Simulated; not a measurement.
# Phonon transport in Sr3Y (hypothetical, Fm-3m)

Aim: the lattice thermal conductivity of Sr3Y (hypothetical) against temperature, and which phonons carry it. The crystal structure is hypothetical: it was made by swapping elements on a known structure type.

Calculated with an electronic-structure code; DFT r2SCAN, scalar-relativistic, plane waves, PAW; PAW set soft_1.

## (1) The structure

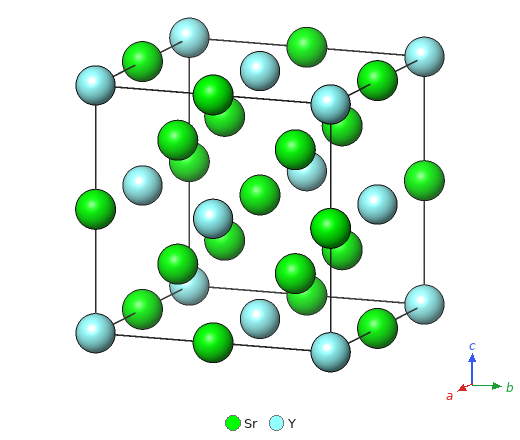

The cell as given, slightly off an axis (strontium green, yttrium light teal). This picture shows the conventional cell, with its axes. Some periodic images of atoms are drawn too.

## (2) A first coarse run

A cheap single point shows whether the cell is a metal or an insulator and how far it is from rest; that sets the k-mesh and the occupations of what follows.

input.yaml reads:

```yaml
crystal:
  lattice:
    - [0.0, 4.50842, 4.50842]
    - [4.50842, 0.0, 4.50842]
    - [4.50842, 4.50842, 0.0]
  atoms:
    - { symbol: Sr, position: [0.25, 0.25, 0.25] }
    - { symbol: Sr, position: [0.5, 0.5, 0.5] }
    - { symbol: Sr, position: [0.75, 0.75, 0.75] }
    - { symbol: "Y", position: [0.0, 0.0, 0.0] }
kpoints:
  mp_grid: { grid: [4, 4, 4] }
hamiltonian:
  xc: r2scan
  pseudopotentials: { kind: paw, paw: { folder: soft_1 } }
scf:
  occupations: { method: gaussian, width: 0.1 }
  lower_state_search: "off"
output:
  forces: true
  stress: true
  eigenvalues: true
```

Launch:

```
$ dft run input.yaml --threads 18 --pin off --max-ram 92160MiB --backend cuda --events-out ev --progress --plain --runs-dir out --max-vram 78GiB
```

Numbers of over 12 decimals in the logs are rounded to 6 here.

The program printed:

```text
Engine: dft, aarch64-unknown-linux-gnu
Pseudopotentials: kind: paw
Pseudopotential: Sr, paw, valence charge 10, recommended cutoff 500 eV (meta_gga), soft_1/Sr.paw
Pseudopotential: Y, paw, valence charge 11, recommended cutoff 500 eV (meta_gga), soft_1/Y.paw
Functional definition: r2SCAN
  parameter k0 = 0.174
  parameter k1 = 0.065
  parameter a1 = 4.9479
  exchange = r2scan_x(k0 = k0, k1 = k1, a1 = a1)
  correlation = r2scan_c
device memory: the entry about to start is reckoned to put 9.1 GiB on a device that reports 167.4 GiB free (of which the cap on the GPU budget leaves the run 78.0 GiB)
GPU FFT provider: cuFFT
GPU libraries: cuBLAS 13.8.1, cuFFT 12.4.0, cuSOLVER 12.3.2
GPU matrix products: emulated (plane waves: as basis.precision tells), large ones in fixed point in workspaces of 1.00 GiB
Crystal: 4 atoms, lattice volume = 183.275 Å³
Basis set: ecut = 500 eV, 4645 PW (Γ), exchange–correlation on 192×192×192 points (64 copies of the dense FFT grid, shifted against one another)
Bands: 25, of which v1, the nominal top of the filled ones, is band 21 counted from 1 (20 counted from 0)
Symmetry: 48 space group operations
Space group: Fm-3m (ITA 225), of the structure as read, at distance tolerance 5.7e-5 Å
k-points: 8 of 64
Non-local potential: Sr, projectors of the file, l = 0: 3, l = 1: 2, l = 2: 2
Non-local potential: Y, projectors of the file, l = 0: 3, l = 1: 2, l = 2: 2, l = 3: 1
PAW form: soft (Blöchl's): semilocal exchange-correlation on the pseudo side does not see the compensation charge
PAW frozen core: Sr, regenerated for the run's functional (the file was generated under x = pbe(κ = 0.804, μ = 0.219515), c = pbe(β = 0.066725))
PAW frozen core: Y, regenerated for the run's functional (the file was generated under x = pbe(κ = 0.804, μ = 0.219515), c = pbe(β = 0.066725))
PAW one-centre angular grid: Sr, 302 points (default); XC on 160 Gauss nodes
PAW one-centre angular grid: Y, 590 points (default); XC on 160 Gauss nodes
Initial density: superposition of atomic densities (chi_scale 0.1, normalization cell, long waves kept (reshape's long-wave potential 0.00 eV rms))
Initial wavefunctions: pseudopotential atomic-orbital guess
GPU buffer pool allocated for 110592 grid points (all kernels)
GPU transforms: local potential: pruned to the plane-wave sphere, on 45×48×48; band sums: pruned to the plane-wave sphere, on 48×48×48
Functional: x = r2scan, c = r2scan; τ floored in thin density (d = 2e-4 eV/Å³)
device memory: the entry about to start is reckoned to put 9.2 GiB on a device that reports 167.4 GiB free (of which the cap on the GPU budget leaves the run 78.0 GiB)
iter 1 solved again at ethr=3.05e-3 eV; its pass at ethr=3.10e-3 eV (dr2=1.25e0 eV) is discarded
SCF iter   1: F=-14523.550771 eV  HF=-14524.310573 eV  |F-HF|=7.60e-1  |Δ(HF+E_count)|=         —  Δρ=1.53e-2  dr2=1.30e0  dr2_τ=4.61e-2  ethr=3.05e-3  ⟨swp⟩=1.0  Hψ=2869  notcnv=0
automatic band count: the SCF goes on with 29 bands, as 25 were too few: the levels above may hold too much charge
preconditioner: auto → Kerker (q_TF=auto, 2.126 Å⁻¹)  [metal: Δε(μ)=0.065 eV  Ē_g=2.706 eV  σ=0.100 eV  W_gap=0.33  n_scr=26 (ndim 8)  ℏωp=8.2 eV  f_vac=0.000  D(μ)=7.52/eV (n_scr^D=58)]
SCF iter   2: F=-14524.092430 eV  HF=-14524.313567 eV  |F-HF|=2.21e-1  |Δ(HF+E_count)|=   2.99e-3  Δρ=9.07e-3  dr2=4.03e-1  dr2_τ=8.88e-3  ethr=3.05e-3  ⟨swp⟩=3.2  Hψ=406  notcnv=0
SCF iter   3: F=-14524.303521 eV  HF=-14524.311730 eV  |F-HF|=8.21e-3  |Δ(HF+E_count)|=   1.84e-3  Δρ=2.72e-3  dr2=2.33e-2  dr2_τ=1.13e-3  ethr=9.83e-4  ⟨swp⟩=4.0  Hψ=588  notcnv=0  defer=1
SCF iter   4: F=-14524.311428 eV  HF=-14524.316379 eV  |F-HF|=4.95e-3  |Δ(HF+E_count)|=   4.65e-3  Δρ=1.42e-3  dr2=9.69e-3  dr2_τ=4.58e-4  ethr=5.69e-5  ⟨swp⟩=2.4  Hψ=459  notcnv=0  defer=2
SCF iter   5: F=-14524.316303 eV  HF=-14524.316270 eV  |F-HF|=3.28e-5  |Δ(HF+E_count)|=   1.09e-4  Δρ=3.81e-4  dr2=3.82e-4  dr2_τ=1.47e-5  ethr=2.36e-5  ⟨swp⟩=1.9  Hψ=296  notcnv=0  defer=2
SCF iter   6: F=-14524.316493 eV  HF=-14524.316511 eV  |F-HF|=1.79e-5  |Δ(HF+E_count)|=   2.41e-4  Δρ=1.02e-4  dr2=4.14e-5  dr2_τ=2.39e-6  ethr=9.31e-7  ⟨swp⟩=2.1  Hψ=400  notcnv=0  defer=2
SCF iter   7: F=-14524.316284 eV  HF=-14524.316288 eV  |F-HF|=4.39e-6  |Δ(HF+E_count)|=   2.23e-4  Δρ=3.10e-5  dr2=5.98e-6  dr2_τ=6.13e-8  ethr=1.01e-7  ⟨swp⟩=2.0  Hψ=264  notcnv=0  defer=2
SCF iter   8: F=-14524.316287 eV  HF=-14524.316287 eV  |F-HF|=6.08e-8  |Δ(HF+E_count)|=   8.23e-7  Δρ=4.71e-6  dr2=1.28e-7  dr2_τ=1.72e-9  ethr=1.46e-8  ⟨swp⟩=2.0  Hψ=270  notcnv=0  defer=2
SCF iter   9: F=-14524.316287 eV  HF=-14524.316287 eV  |F-HF|=8.64e-10  |Δ(HF+E_count)|=  6.46e-10  Δρ=8.71e-7  dr2=2.87e-9  dr2_τ=2.33e-10  ethr=2.44e-10  ⟨swp⟩=12.2  Hψ=1304  notcnv=0
SCF 1 converged in 9 iterations: F = -14524.316287 eV  dr2 = 2.87e-9
  greatest PAW one-centre occupation: 0.996 electrons in one spin orbital (limit 2), on the Y atom at site 3 (counted from 0), in its partial waves of l = 0
SCF converged after 9 iterations
Free energy (F): -14524.316287 eV
Harris-Foulkes:  -14524.316287 eV  (|F-HF|=8.64e-10)
Internal energy: -14524.277466 eV  (E = F + TS)
E sigma→0 (E₀):  -14524.296877 eV
Entropy (-TS):   -0.038821 eV (-9.705 meV/atom)
Fermi energy:    6.483468 eV
--- Per-component energies (eV) ---
  E_band       = -550.609033
  E_kinetic    = 1004.799171
  E_local      = -2937.484789  (includes V_loc(G=0)·N_el)
  E_nonlocal   = 726.311175
  E_hartree    = 755.961713
  E_xc         = -659.907933
  E_vxc        = -728.820419  (∫ρ·V_xc dr)
  E_paw        = -10968.766373  (= ΣΔE_a)
  E_vpaw       = -166.394378  (= ΣTr[D̂ρ^β])
  E_aug_tail   = -0.000016  (compensation charges beyond the density's cutoff)
  E_vtau       = 39.056914  (kinetic-family band-sum trace: ∫τ·v_τ [+ j·A + Jᵃ·Aᵃ] dr)
  E_ewald      = -2444.598354
  E_core_change = -0.592061  (= ΣΔE_core)
  E_smearing   = -0.038821  (= −TS)
  E_closure    = -0.000000  (closes the sum)
  Σ components = -14524.316287   (vs F -14524.316287, Δ=0.00e0)
--- Forces (eV/Å), atoms counted from 1 ---
  atom   1  Sr     0.00000000     0.00000000     0.00000000
  atom   2  Sr     0.00000000    -0.00000000    -0.00000000
  atom   3  Sr    -0.00000000     0.00000000     0.00000000
  atom   4  Y      0.00000000     0.00000000     0.00000000
  max |Σ_I F_I| component: 4.63e-18 eV/Å
--- Stress (GPa, compression-positive) ---
        0.371090      -0.000000      -0.000000
        0.000000       0.371090       0.000000
        0.000000      -0.000000       0.371090
  P = ⅓ Tr σ = 0.3711 GPa (3.711 kbar)
--- Band table (eV; the first three rows and the last of 8) ---
  k-point 0: bands = [... 17 lower, 5.8156, 5.8156, 6.5843, 6.5843, 6.5843, 6.7811, 6.7811, 6.7811, ... 4 higher]
  k-point 1: bands = [... 17 lower, 5.6523, 6.0056, 6.0056, 6.5280, 6.5883, 6.5883, 6.9026, 6.9026, ... 4 higher]
  k-point 2: bands = [... 17 lower, 4.1473, 6.2880, 6.2880, 6.4911, 6.4911, 6.7442, 7.2002, 7.2002, ... 4 higher]
  k-point 7: bands = [... 17 lower, 4.9232, 4.9232, 4.9620, 6.7597, 6.9125, 7.0079, 7.0079, 7.4422, ... 4 higher]
```

It took 1.2 s on 1 × NVIDIA GB200 with 18 threads of Arm Neoverse V2, shared host; peak memory 1.2 GiB; 3.2 s of CPU time.

In the SCF lines HF is the Harris–Foulkes energy and dr2 the Hartree energy of the density residual, in eV; the loop may stop once dr2 is under the threshold and the program's other checks hold. Hψ counts applications of the Hamiltonian.

Numbers from this step:

```yaml
pressure: 0.3711 GPa
volume_per_atom: 45.82 Å³/atom
gap_on_the_k_mesh: 0 eV
```

The start is under 0.37 GPa at this level and looks like a metal on this mesh.

## (3) Finding the static equilibrium

Phonons are second derivatives about a minimum, so cell and atoms are relaxed first, inside the symmetry of the start.

Changes to input.yaml since step 2:

```diff
@@ -11,3 +11,3 @@
 kpoints:
-  mp_grid: { grid: [4, 4, 4] }
+  mp_grid: { grid: [8, 8, 8] }
 hamiltonian:
@@ -22 +22,6 @@
   eigenvalues: true
+relax:
+  adjacent_minimum: "off"
+  f_tol: 0.005
+  max_steps: 80
+  cell: { stress_tol: 0.05 }
```

The program printed:

```text
[...]
Crystal: 4 atoms, lattice volume = 183.275 Å³
Basis set: ecut = 500 eV, 4645 PW (Γ), exchange–correlation on 192×192×192 points (64 copies of the dense FFT grid, shifted against one another)
Bands: 25, of which v1, the nominal top of the filled ones, is band 21 counted from 1 (20 counted from 0)
Symmetry: 48 space group operations
[...]
k-points: 29 of 512
[...]
SCF iter   2: F=-14524.124448 eV  HF=-14524.339838 eV  |F-HF|=2.15e-1  |Δ(HF+E_count)|=   1.75e-3  Δρ=8.95e-3  dr2=3.92e-1  dr2_τ=8.99e-3  ethr=3.04e-3  ⟨swp⟩=3.2  Hψ=2564  notcnv=0
[...]
SCF iter   8: F=-14524.340986 eV  HF=-14524.340986 eV  |F-HF|=2.21e-8  |Δ(HF+E_count)|=   4.66e-8  Δρ=2.85e-6  dr2=3.71e-8  dr2_τ=1.35e-9  ethr=2.44e-10  ⟨swp⟩=11.3  Hψ=5990  notcnv=0
SCF 1 converged in 8 iterations: F = -14524.340986 eV  dr2 = 3.71e-8
[...]
relax step   1: F+E_penalty+E_count = -14524.34098603 eV  Δ(F+E_penalty+E_count) = +0.000e0 eV  max|allowed force component| = 6.650e-18 eV/Å  Δτ_max = 0.0000 Å  P = +0.374 GPa  Ω = 183.275 Å³  (8 SCF iters, dr2 threshold 1.00e-7 eV, accepted)
[...]
Crystal: 4 atoms, lattice volume = 185.337 Å³
Basis set: ecut = 500 eV, 4693 PW (Γ), exchange–correlation on 192×192×192 points (64 copies of the dense FFT grid, shifted against one another)
Bands: 29, of which v1, the nominal top of the filled ones, is band 21 counted from 1 (20 counted from 0)
[...]
SCF iter   2: F=-14524.344418 eV  HF=-14524.344432 eV  |F-HF|=1.41e-5  |Δ(HF+E_count)|=   6.64e-3  Δρ=9.87e-5  dr2=4.54e-5  dr2_τ=3.45e-6  ethr=1.19e-7  ⟨swp⟩=3.1  Hψ=1657  notcnv=0
[...]
SCF iter   5: F=-14524.344443 eV  HF=-14524.344443 eV  |F-HF|=3.36e-8  |Δ(HF+E_count)|=   7.55e-7  Δρ=6.15e-6  dr2=1.23e-7  dr2_τ=6.02e-9  ethr=8.55e-10  ⟨swp⟩=9.6  Hψ=5398  notcnv=0
SCF 2 converged in 5 iterations: F = -14524.344443 eV  dr2 = 1.23e-7
relax step   2: F+E_penalty+E_count = -14524.34444289 eV  Δ(F+E_penalty+E_count) = -3.457e-3 eV  max|allowed force component| = 3.730e-17 eV/Å  Δτ_max = 0.0000 Å  P = +0.179 GPa  Ω = 185.337 Å³  energy of the carried Pulay correction = -9.503e-5 eV  (5 SCF iters, dr2 threshold 3.51e-7 eV, accepted)
[...]
Crystal: 4 atoms, lattice volume = 187.272 Å³
[...]
SCF iter   6: F=-14524.345458 eV  HF=-14524.345458 eV  |F-HF|=1.03e-8  |Δ(HF+E_count)|=   1.52e-8  Δρ=2.87e-6  dr2=3.14e-8  dr2_τ=1.61e-9  ethr=1.96e-10  ⟨swp⟩=7.8  Hψ=4829  notcnv=0
SCF 3 converged in 6 iterations: F = -14524.345458 eV  dr2 = 3.14e-8
relax step   3: F+E_penalty+E_count = -14524.34545798 eV  Δ(F+E_penalty+E_count) = -1.015e-3 eV  max|allowed force component| = 4.539e-17 eV/Å  Δτ_max = 0.0000 Å  P = +0.005 GPa  Ω = 187.272 Å³  energy of the carried Pulay correction = -1.832e-4 eV  (6 SCF iters, dr2 threshold 8.03e-8 eV, accepted)
[...]
SCF iter   1: F=-14524.345800 eV  HF=-14524.345799 eV  |F-HF|=7.39e-7  |Δ(HF+E_count)|=         —  Δρ=2.16e-5  dr2=1.37e-7  dr2_τ=3.54e-7  ethr=5.00e-6  ⟨swp⟩=3.2  Hψ=7641  notcnv=0
eigensolver tolerance schedule: the retry pair's looser diagonalisation over-reported the residual by 14956.92 of it (diagonalisation noise at an unbounded share of the residual, at the tolerance the schedule requests for it); recorded, not acted on — ethr = c·dr2/N_el stays at c = 1.0e-1
[...]
SCF iter   2: F=-14524.345656 eV  HF=-14524.345656 eV  |F-HF|=1.79e-7  |Δ(HF+E_count)|=   1.44e-4  Δρ=9.20e-6  dr2=3.60e-8  dr2_τ=3.38e-8  ethr=3.34e-10  ⟨swp⟩=4.5  Hψ=2421  notcnv=0
[...]
SCF iter   5: F=-14524.345656 eV  HF=-14524.345656 eV  |F-HF|=0.00e0  |Δ(HF+E_count)|=  2.55e-11  Δρ=1.18e-7  dr2=3.83e-11  dr2_τ=2.65e-12  ethr=1.00e-12  ⟨swp⟩=8.8  Hψ=7127  notcnv=0
SCF 4 converged in 5 iterations: F = -14524.345656 eV  dr2 = 3.83e-11
relax step   4: F+E_penalty+E_count = -14524.34565582 eV  Δ(F+E_penalty+E_count) = -1.978e-4 eV  max|allowed force component| = 3.816e-17 eV/Å  Δτ_max = 0.0000 Å  P = +0.005 GPa  Ω = 187.272 Å³  stress off target by 5.46e-3 GPa  SCF on the basis re-selected at this cell (its energy is not comparable with the rows above)  (5 SCF iters)
basis re-selected at this cell: Δ(F+E_penalty+E_count) = -1.978e-4 eV, ΔP = +0.001 GPa vs the last step (what re-selecting the basis moved, of the pressure what is left beyond the Pulay correction that the steps carried, after the strain that the cell walked since its last selection, with what the two solves' SCF thresholds leave and, on support functions, any second-order correction that the steps lacked; it is no m [...]
SCF converged after 5 iterations
Free energy (F): -14524.345656 eV
[...]
Internal energy: -14524.323713 eV  (E = F + TS)
E sigma→0 (E₀):  -14524.334685 eV
Entropy (-TS):   -0.021943 eV (-5.486 meV/atom)
Fermi energy:    6.251713 eV
[...]
--- Stress (GPa, compression-positive) ---
        0.005457       0.000000       0.000000
        0.000000       0.005457       0.000000
        0.000000       0.000000       0.005457
  P = ⅓ Tr σ = 0.0055 GPa (0.055 kbar)
--- Band table (eV; the first three rows and the last of 29) ---
  k-point 0: bands = [... 17 lower, 5.6789, 5.6789, 6.3922, 6.3922, 6.3922, 6.5958, 6.5958, 6.5958, ... 4 higher]
  k-point 1: bands = [... 17 lower, 5.7274, 5.7274, 6.1413, 6.3989, 6.3989, 6.4641, 6.6224, 6.6224, ... 4 higher]
  k-point 2: bands = [... 17 lower, 5.4574, 5.8570, 5.8570, 6.3477, 6.3963, 6.3963, 6.7207, 6.7207, ... 4 higher]
  k-point 28: bands = [... 17 lower, 4.7444, 4.7444, 4.7834, 6.5827, 6.7303, 6.8180, 6.8180, 7.2440, ... 4 higher]
--- Relaxed structure (3 steps of the walk, 3 accepted, 1 SCFs on fresh bases) ---
  F+E_penalty+E_count = -14524.34565582 eV   max|allowed force component| = 3.816e-17 eV/Å   (the final SCF, on the basis selected at the relaxed cell)
  cell:  # Å, volume = 187.2717 Å³
    - [0, 4.540957, 4.540957]
    - [4.540957, 0, 4.540957]
    - [4.540957, 4.540957, 0]
  atoms:
    - { symbol: Sr, position: [0.25, 0.25, 0.25] }
    - { symbol: Sr, position: [0.5, 0.5, 0.5] }
    - { symbol: Sr, position: [0.75, 0.75, 0.75] }
    - { symbol: Y, position: [0, 0, 0] }
```

The job ended after 4.1 s (1 × NVIDIA GB200 with 18 threads; peak memory 1.3 GiB).

Relaxation path:

| step | energy less that of the first step (eV) | largest force component (eV/Å) | pressure (GPa) | volume (Å³) |
| --- | --- | --- | --- | --- |
| 1 | 0.0000 | 0.0000 | 0.37 | 183.27 |
| 2 | -0.0035 | 0.0000 | 0.18 | 185.34 |
| 3 | -0.0045 | 0.0000 | 0.00 | 187.27 |
| 4* | -0.0047 | 0.0000 | 0.01 | 187.27 |

Relaxation steps marked * repeat the geometry before them on a plane-wave basis chosen anew for their cell, so energy and pressure can jump there.

Forces are held to the 48 operations that the run works with; a distortion that breaks them can't arise in this run.

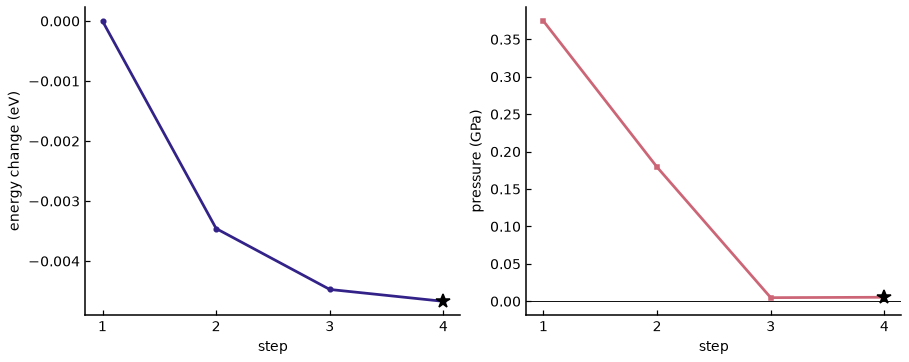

Energy and pressure along the relaxation. Stars mark steps on a basis chosen anew.

| conventional cell, symmetrised | before | after | change |
| --- | --- | --- | --- |
| a (Å) | 9.017 | 9.082 | +0.7 % |
| b (Å) | 9.017 | 9.082 | +0.7 % |
| c (Å) | 9.017 | 9.082 | +0.7 % |
| volume (Å³/atom) | 45.82 | 46.82 | +2.2 % |

Final coordinates:

```xyz
4
Lattice="0.0000 4.5410 4.5410 4.5410 0.0000 4.5410 4.5410 4.5410 0.0000" Properties=species:S:1:pos:R:3 pbc="T T T"
Sr    2.2705    2.2705    2.2705
Sr    4.5410    4.5410    4.5410
Sr    6.8114    6.8114    6.8114
Y     0.0000    0.0000    0.0000
```

Numbers from this step:

```yaml
pressure: 0.005457 GPa
volume_per_atom: 46.82 Å³/atom
```

The relaxation ends with a pressure of 0.01 GPa.

## (4) Tight relaxation

The relaxation is repeated with tighter thresholds on force and stress, since phonons are sensitive to what is left; a change of mesh or smearing in the input moves the cell too.

input.yaml, the sections that differ from step 3:

```yaml
crystal:
  lattice:
    - [0.0, 4.5409572879, 4.5409572879]
    - [4.5409572879, 0.0, 4.5409572879]
    - [4.5409572879, 4.5409572879, 0.0]
  atoms:
    - { symbol: Sr, position: [0.25, 0.25, 0.25] }
    - { symbol: Sr, position: [0.5, 0.5, 0.5] }
    - { symbol: Sr, position: [0.75, 0.75, 0.75] }
    - { symbol: "Y", position: [0.0, 0.0, 0.0] }
scf:
  occupations: { method: methfessel_paxton, width: 0.2 }
  lower_state_search: "off"
relax:
  adjacent_minimum: "off"
  f_tol: 0.001
  max_steps: 60
  cell: { stress_tol: 0.01 }
# kpoints, hamiltonian, output: as in step 3
```

The program printed:

```text
[...]
Crystal: 4 atoms, lattice volume = 187.272 Å³
Basis set: ecut = 500 eV, 4693 PW (Γ), exchange–correlation on 192×192×192 points (64 copies of the dense FFT grid, shifted against one another)
Bands: 25, of which v1, the nominal top of the filled ones, is band 21 counted from 1 (20 counted from 0)
Symmetry: 48 space group operations
[...]
--- Relaxed structure (3 steps of the walk, 3 accepted, 1 SCFs on fresh bases) ---
[...]
cell:  # Å, volume = 186.9663 Å³
    - [0, 4.538487, 4.538487]
    - [4.538487, 0, 4.538487]
    - [4.538487, 4.538487, 0]
  atoms:
    - { symbol: Sr, position: [0.25, 0.25, 0.25] }
    - { symbol: Sr, position: [0.5, 0.5, 0.5] }
    - { symbol: Sr, position: [0.75, 0.75, 0.75] }
    - { symbol: Y, position: [0, 0, 0] }
[key lines of the parts left out:]
SCF converged after 9 iterations
Free energy (F): -14524.328155 eV
Fermi energy:    6.271413 eV
P = ⅓ Tr σ = 0.0000 GPa (0.000 kbar)
```

The job ended after 3.9 s (1 × NVIDIA GB200 with 18 threads; peak memory 1.2 GiB; 8 s of CPU time).

Little changed from the start: no atom moved by 0.005 Å and no cell edge by 0.1 %.

Numbers from this step:

| Property | Result |
| --- | --- |
| pressure | 6.72e-6 GPa |
| volume per atom | 46.74 Å³/atom |

The residual pressure is 6.7e-6 GPa, small enough for phonons.

(Part 1 of 4 ends here.)

[Logs are printed without paths, hosts, clocks, repeated set-up lines and the standing remarks that a program may print on its own settings, such as how far it seeks lower states.]

[Hosts, paths, dates, database ids (printed as entryN), source tags and the programs' standing remarks are cut or masked in the printed files.]

[A step with changed settings may run another functional than the one named; its input shows which.]
